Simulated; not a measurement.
**ClGeH₃···H₂O: density, localisation and related maps**

Input

```
crystal:
  periodic: [false, false, false]
  atoms:
    - {symbol: Ge, position_ang: [-0.604064, -1.110803, -0.270606]}
    - {symbol: O, position_ang: [1.009358, 1.438757, 0.948095]}
    - {symbol: H, position_ang: [-1.304922, -2.304574, -0.932655]}
    - {symbol: H, position_ang: [0.560553, -1.548675, 0.614338]}
    - {symbol: H, position_ang: [-1.602709, -0.198612, 0.441248]}
    - {symbol: H, position_ang: [1.160692, 1.436326, -0.002767]}
    - {symbol: Cl, position_ang: [0.234837, 0.026916, -1.922097]}
    - {symbol: H, position_ang: [0.546355, 2.260664, 1.124443]}
basis:
  gaussian: {orbitals: def2-TZVPP}
hamiltonian: {xc: pbe0, dispersion: d4}
output: {orbitals: {seedname: orbitals}}
```

Launched as:

```sh
dft run in.yaml --threads 4 --pin off --events-out ev --progress --plain --max-ram 9574MiB
```

The product side of a reaction path; geometry: PBE0-D4/def2-TZVP.

Level of theory: RKS PBE0-D4/def2-TZVPP.

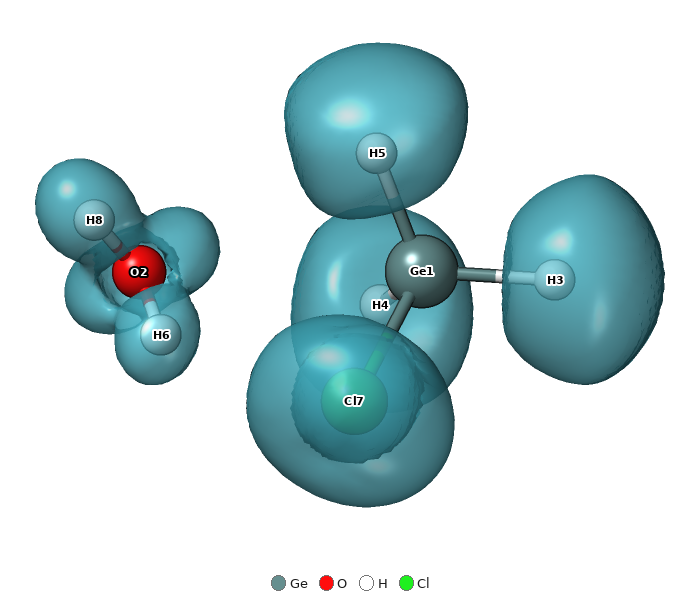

Figure 1. Isosurface of the ELF at 0.8 (cyan), seen at a tilt. Only the valence region is drawn (cores and ρ < 0.01 e/Å³ removed).

Describe the localisation domains.

Answer. The surface consists of three regions around hydrogen nuclei, one region wrapped around Cl (its valence shell) and one joined region spread over several atoms (H, O), in which their bonds and any lone pairs are merged. Profiles from the grid: Cl7···H6 (2.55 Å): the ELF dips to about 0.05 between them: by its geometry a hydrogen bond between the two molecules, with no shared pair. Ge–Cl (2.17 Å): the ELF peaks at about 0.85 in the valence shell of Cl, 0.9 Å from its nucleus, and is about 0.70 at the midpoint.

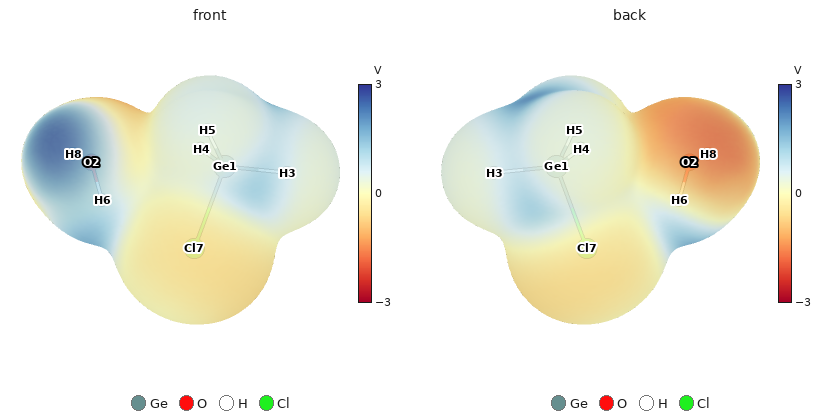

Figure 2. The electrostatic potential painted on the density surface at 0.002 e/bohr³, seen from the front and from behind; red is negative and blue positive.

Where is the surface potential most negative and most positive?

Answer. The most negative region (about −1.6 V) lies over O2, the most positive (about +2.3 V) over H8. O2 is a likely acceptor of a hydrogen bond.

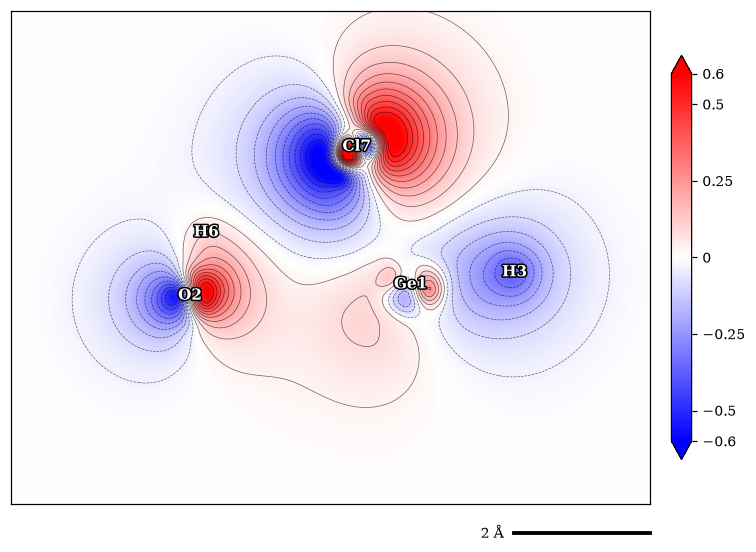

Figure 3. One frontier orbital on the plane of atoms H3, Ge1 and Cl7 (values in Å⁻³ᐟ²; the overall sign is arbitrary).

Which orbital is it: HOMO or LUMO?

Answer. The HOMO, at −8.83 eV. It lies mainly on Cl7 (about 60 %), O2 (about 15 %), Ge1 (about 10 %) and H3 (about 5 %).

Timing: a run of the PBE0-D4/def2-TZVPP calculation behind this (8 atoms in its input) took 1.9 s on 4 threads of Arm Neoverse V1. The host was shared, so the time is rough. The program was a development build.
